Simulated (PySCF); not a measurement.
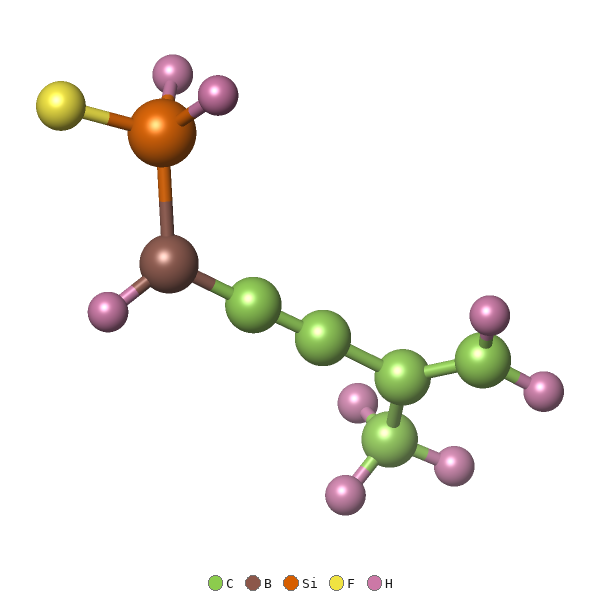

The picture shows a molecular structure as a ball-and-stick model.

Computed geometry: GFN2-xTB optimisation. No frequency run is at hand to confirm it as a minimum.

> What is the molecular formula?

C5H8BFSi, 16 atoms: 5 carbon, 8 hydrogen, 1 boron, 1 fluorine and 1 silicon.

> Give the symmetry (Schoenflies symbol).

C1.

> Name some functional groups or characteristic bonds that it holds.

Among them: alkene, alkyne, Si–H bond, B–H bond.

> Give a SMILES string for it.

C=C(C)C#CB[SiH2]F

> How many bonds of each kind are drawn?

5 C–H, 4 C–C, 2 Si–H, 1 C–B, 1 B–Si, 1 F–Si, 1 B–H.

The parts below concern this one geometry. Atoms keep their numbers from picture to picture.

Shape

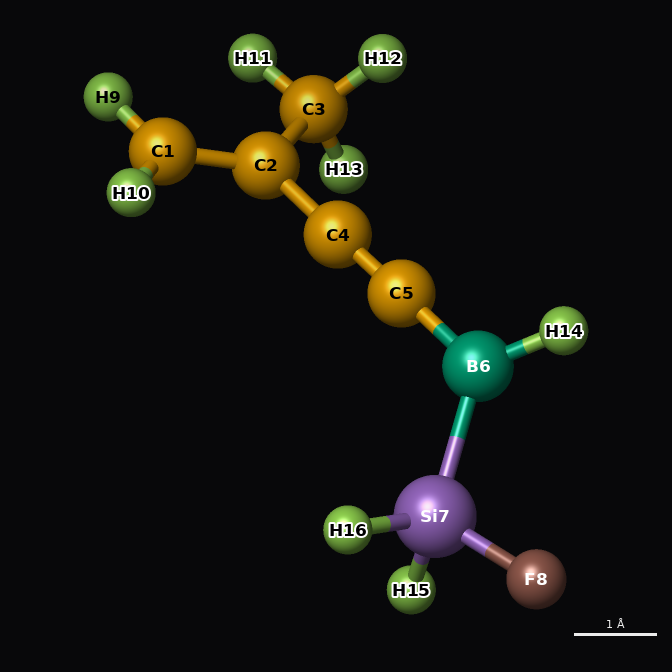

Numbered structure. No frequency run is at hand to confirm it as a minimum.

Give the bond lengths.

| bond | length (Å) | order |
| --- | --- | --- |
| C1–C2 | 1.333 | double |
| C1–H9 | 1.077 | single |
| C1–H10 | 1.077 | single |
| C2–C3 | 1.501 | single |
| C2–C4 | 1.411 | single |
| C3–H11 | 1.087 | single |
| C3–H12 | 1.089 | single |
| C3–H13 | 1.090 | single |
| C4–C5 | 1.218 | triple |
| C5–B6 | 1.484 | single |
| B6–Si7 | 1.959 | single |
| B6–H14 | 1.175 | single |
| Si7–F8 | 1.627 | single |
| Si7–H15 | 1.467 | single |
| Si7–H16 | 1.467 | single |

Spin–spin coupling

No frequency run is at hand to confirm it as a minimum. Properties computed with B3LYP/pcJ-1 indirect spin-spin coupling, non-relativistic, gas phase (PySCF 2.14.0). Isotopes: 11B, 13C, 19F, 1H, 29Si.

Give the spin–spin coupling constants of these pairs, with the number of bonds between them: C5/B6, B6/H14, Si7/H16, Si7/F8, B6/H15, B6/H16, B6/F8, F8/H15, F8/H16, C2/B6, C4/Si7, C5/F8.

| pair | bonds apart | J (Hz) |
| --- | --- | --- |
| C5, B6 | 1 | 90.0 |
| B6, H14 | 1 | 141.1 |
| Si7, H16 | 1 | −212.8 |
| Si7, F8 | 1 | 348.2 |
| B6, H15 | 2 | 12.8 |
| B6, H16 | 2 | 12.5 |
| B6, F8 | 2 | 23.4 |
| F8, H15 | 2 | 46.4 |
| F8, H16 | 2 | 45.5 |
| C2, B6 | 3 | 1.7 |
| C4, Si7 | 3 | −4.9 |
| C5, F8 | 3 | 11.8 |

Density functionals are unreliable for couplings to fluorine, so those rows may be far off.

Dipole moment

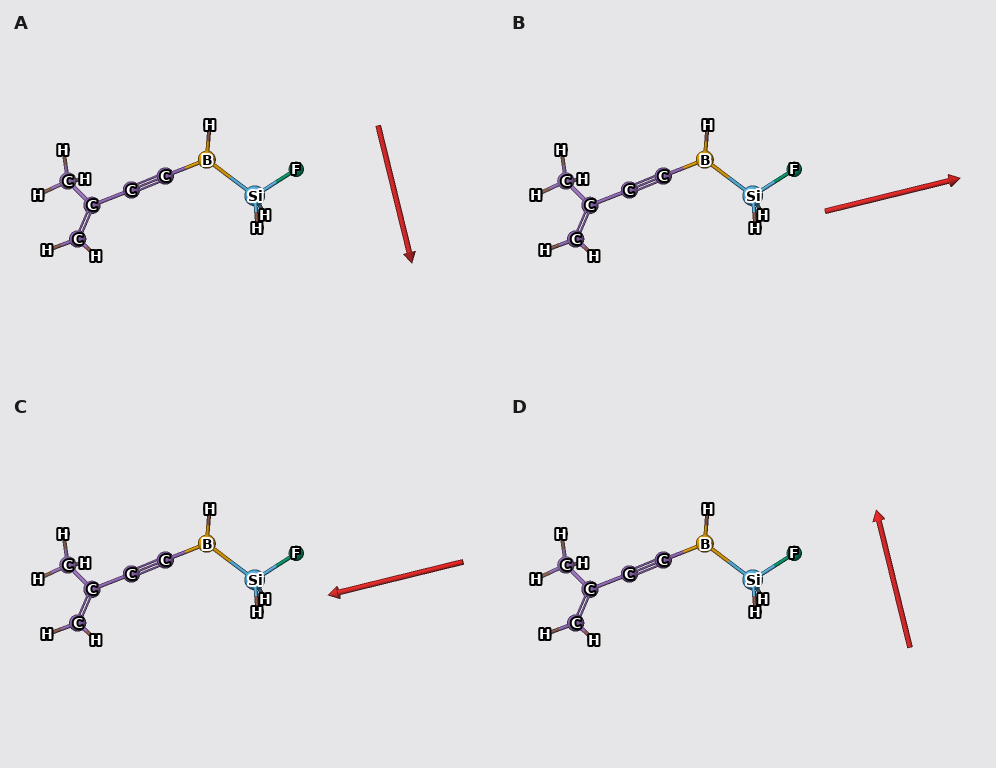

The same molecule four times, each with an arrow. No frequency run is at hand to confirm it as a minimum. Method: B3LYP/pcJ-1, gas phase (PySCF 2.14.0).

> Which arrow points along the dipole moment, from the negative to the positive end?

C. The dipole moment is 4.50 D.

Quadrupole coupling

No frequency run is at hand to confirm it as a minimum. Electric field gradients from the ground-state density, B3LYP/pcJ-1 (PySCF 2.14.0), non-relativistic apart from any core potentials.

Give the largest field-gradient component, the quadrupole coupling constant and the asymmetry for 11B at B6 (Q = 40.59 mb), 2H at H9 (Q = 2.86 mb), 2H at H10 (Q = 2.86 mb).

```csv
atom,V_zz (a.u.),e²qQ/h (MHz),η
B6,0.539,5.14,0.08
H9,0.324,0.218,0.07
H10,0.322,0.217,0.06
```

The geometry is semi-empirical. Around B, Si such bond lengths and angles can be off by a tenth of an ångström or more and by several degrees, and values that hang on the shape move with them.

The B3LYP/pcJ-1 indirect spin-spin coupling run behind this (16 atoms in its input) took 3.1 min (wall time) on one thread (processor not recorded).
